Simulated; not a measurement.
**CH₂ClFSi (charge +1, doublet): density, localisation and related maps**

Input file:

```
crystal:
  periodic: [false, false, false]
  atoms:
    - {symbol: C, position_ang: [-0.269035, 1.167892, 3.001186]}
    - {symbol: Cl, position_ang: [-1.067008, 2.533812, 0.065567]}
    - {symbol: F, position_ang: [-2.539824, 2.930807, 2.674832]}
    - {symbol: Si, position_ang: [-1.316968, 2.208893, 1.990919]}
    - {symbol: H, position_ang: [-0.476032, 1.037996, 4.071319]}
    - {symbol: H, position_ang: [0.593041, 0.645414, 2.568758]}
basis:
  gaussian:
    orbitals: def2-TZVPD
hamiltonian:
  xc: pbe0
output: {forces: true, orbitals: {seedname: orbitals}}
total_charge: 1
magnetization:
  spin_polarized: true
  initial_magnetization: 1
```

Launched as:

```sh
dft run input.yaml --threads 1 --pin off --max-ram 2610MiB --events-out events.jsonl --progress --plain --runs-dir runs
```

Geometry: B3LYP-D3(BJ)/def2-SVP.

Level of theory: isolated molecule in a Gaussian basis; Kohn-Sham density functional theory, functional PBE0.

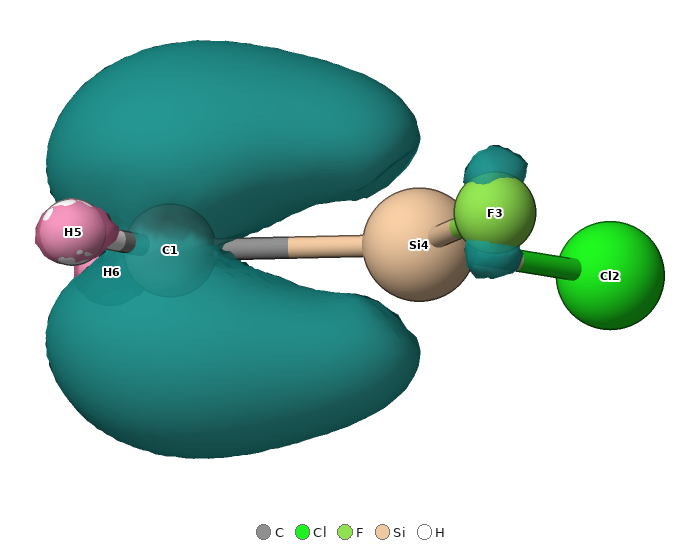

Figure 1. Isosurfaces of the spin density at +0.03 (teal) and −0.03 e/Å³ (pink), seen from one side.

### Where is the unpaired spin?

The unpaired spin (1 electron) lies mostly on C1 (about 0.7) and Si4 (about 0.2), in electrons by Hirshfeld's partition.

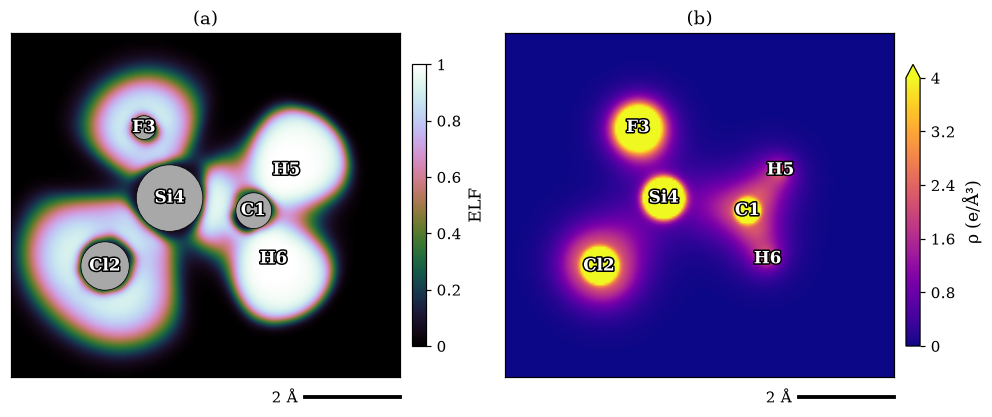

Figure 2. (a) ELF; (b) electron density on the molecular plane. Grey discs cover the atomic cores in the ELF map.

### Read the bonding off the picture.

- The plane passes through C, Cl, F, Si and H nuclei.
- Si–F (1.58 Å): ρ is about 1.3 e/Å³ halfway; the ELF peaks at about 0.80 in the valence shell of F, 0.6 Å from its nucleus, and is about 0.55 at the midpoint.
- C–Si (1.79 Å): ρ at the midpoint is about 1.1 e/Å³; the ELF peaks at about 0.95 between the atoms; a covalent bond.
- Si–Cl (1.97 Å): the density is about 1.1 e/Å³ at the midpoint; the ELF peaks at about 0.85 between the atoms (a polar covalent bond).
- C–H (1.10 Å): the density is about 2.1 e/Å³ at the midpoint; the ELF climbs to about 1 towards the hydrogen, as it does in any bond to H; a covalent bond by its length.
- The ELF also peaks beside Cl2 and F3, away from the bonds: non-bonding electrons, paired or unpaired.

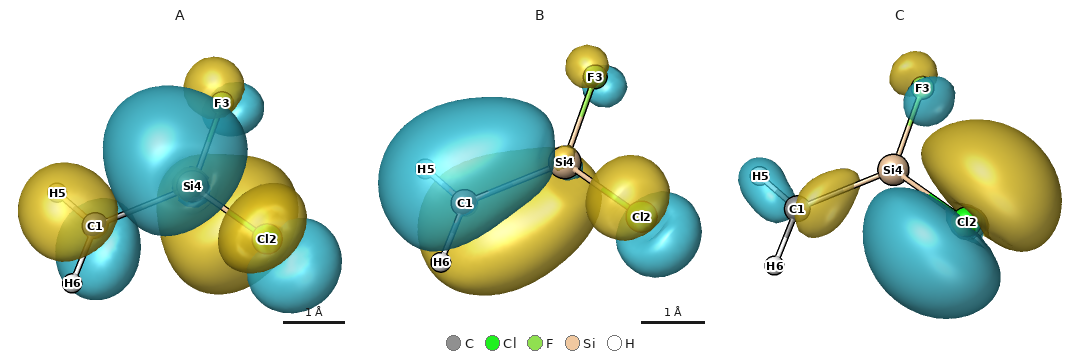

Figure 3. Three frontier orbitals at ±0.1 Å⁻³ᐟ² (yellow and cyan are the two phases), in no order.

### Which picture is the HOMO−1, the HOMO and the LUMO? All are α orbitals.

C is the HOMO−1 (α) (−16.10 eV). Its weight (Hirshfeld) is mainly on Cl2 (about 85 %); it is symmetric in the molecular plane (an in-plane orbital: σ, lone-pair or in-plane π type); largely a lone pair of Cl2. B is the HOMO (α) (−14.60 eV). It lies mainly on C1 (about 60 %), Si4 (about 20 %) and Cl2 (about 10 %); it changes sign across the molecular plane (π type); π-bonding across C1–Si4; π-antibonding (a node) across Cl2–Si4. A is the LUMO (α) (−7.50 eV). By Hirshfeld shares it lies mainly on Si4 (about 55 %), C1 (about 15 %), Cl2 (about 15 %) and F3 (about 5 %); it changes sign across the molecular plane (π type); π-antibonding (a node) across C1–Si4.

### What is the gap between the highest occupied and lowest empty α orbitals?

7.10 eV between the orbital energies.

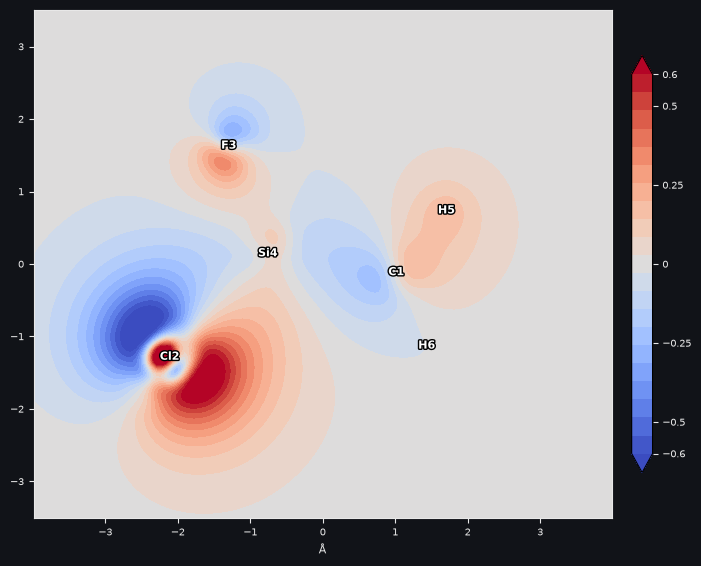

Figure 4. The HOMO (β) on the molecular plane (values in Å⁻³ᐟ²; the overall sign is arbitrary).

### Describe this orbital and give its energy.

Its weight (Hirshfeld) is mainly on Cl2 (about 85 %); it is symmetric in the molecular plane (an in-plane orbital: σ, lone-pair or in-plane π type); largely a lone pair of Cl2. Its energy is −16.07 eV.

Run time: the run behind this (6 atoms in its input) needed 6.3 s on one thread of Intel Xeon 6975P-C (Granite Rapids). The host was shared with other jobs. The program was a development build.
